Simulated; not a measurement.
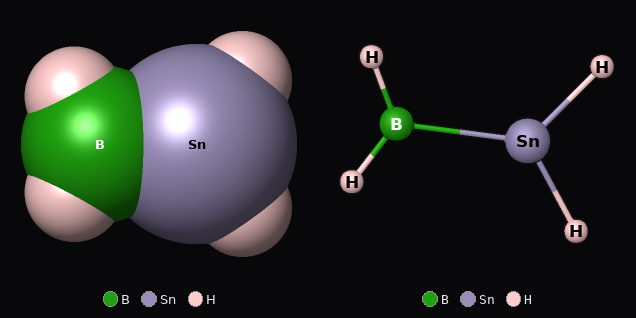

Both panels show the same species.

State: neutral, doublet. The geometry was computed by an optimisation with PBE0-D4/def2-TZVP. No frequency run is at hand to confirm it as a minimum.

Describe the molecule.

Formula BH4Sn. Its SMILES string is `[BH2][SnH2]`. Among its groups: B–H bond. The point group is C2v. It is an open-shell species. All atoms lie on one plane. Coordination: 1 B trigonal planar; 1 Sn trigonal planar.

The parts below concern this one geometry. Atoms keep their numbers from picture to picture.

**Shape**

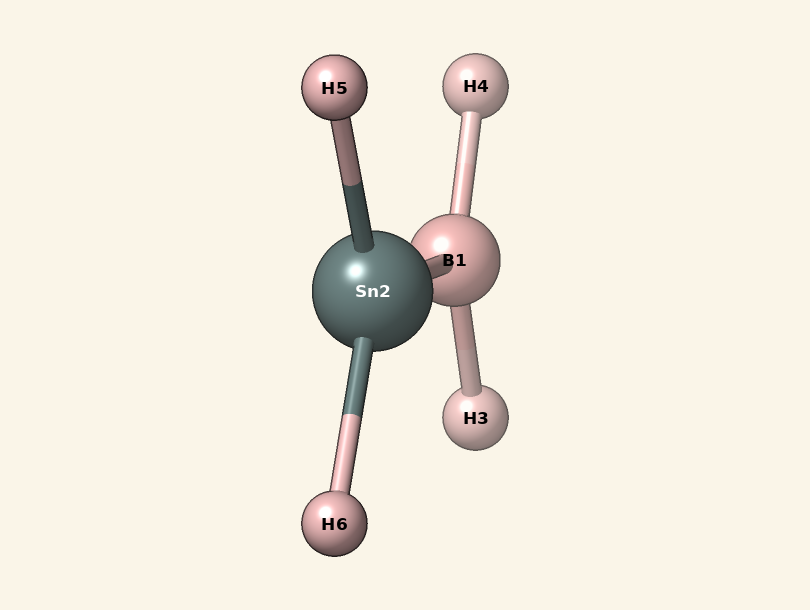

B1 lies behind Sn2. The molecule seen a little off the Sn2–B1 bond, Sn2 in front. Depth is shown by fading: the farther an atom, the more it takes the colour of the background. No frequency run is at hand to confirm it as a minimum.

What is the torsion angle H5–Sn2–B1–H3? The sign is positive where the front bond must turn clockwise to cover the back bond.

Answer. 180°, antiperiplanar (anti).

**Electronic properties**

No frequency run is at hand to confirm it as a minimum. Method: UKS PBE0-D4/def2-TZVPP, core potentials on Sn.

What is the ⟨S²⟩ of the determinant?

Answer. 0.754.

Give the HOMO energy (Kohn–Sham orbital) at this level.

Answer. −5.94 eV.

**Dipole moment**

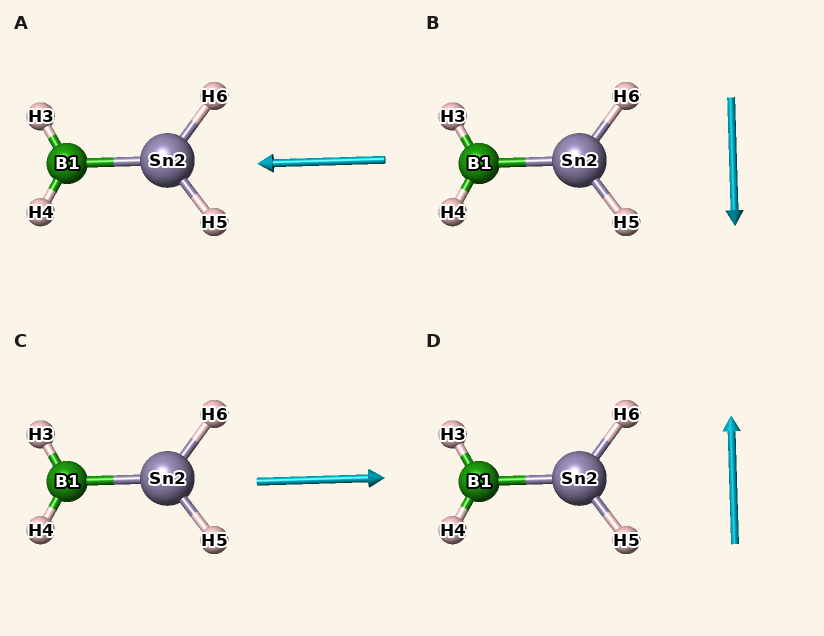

The same molecule four times, each with an arrow. No frequency run is at hand to confirm it as a minimum. Properties computed with UKS PBE0-D4/def2-TZVP, core potentials on Sn.

Which arrow points along the dipole moment, from the negative to the positive end?

Answer. C. The dipole moment is 0.87 D; it points from the side of H3, H4 to the side of H5, H6 (the outermost atoms at the two ends).

**Charges**

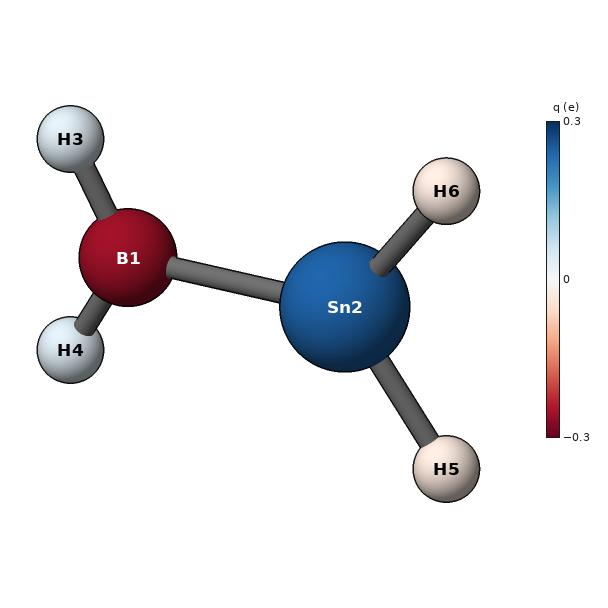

Atoms are coloured by their Mulliken charges. No frequency run is at hand to confirm it as a minimum. Properties computed with UKS PBE0-D4/def2-TZVP, core potentials on Sn.

List the Mulliken charges.

```
atom  value (e)
  B1      −0.25
 Sn2       0.24
  H3       0.04
  H4       0.04
  H5      −0.03
  H6      −0.03
```

Mulliken values depend strongly on the basis set and can even reverse the polarity of a bond.

Wall-clock times with 6 atoms in the input: PBE0-D4/def2-TZVPP, 2.8 s; PBE0-D4/def2-TZVP, 14 s; PBE0-D4/def2-TZVP relaxation, 20 s. They ran on 2 threads of Intel Xeon Platinum 8175M. Launch command: `dft run in.yaml --threads 2 --pin off --events-out ev --progress --plain --max-ram 4352MiB`. This isn't a like-for-like benchmark. The hosts were shared, so the times are rough. The program was a development build.
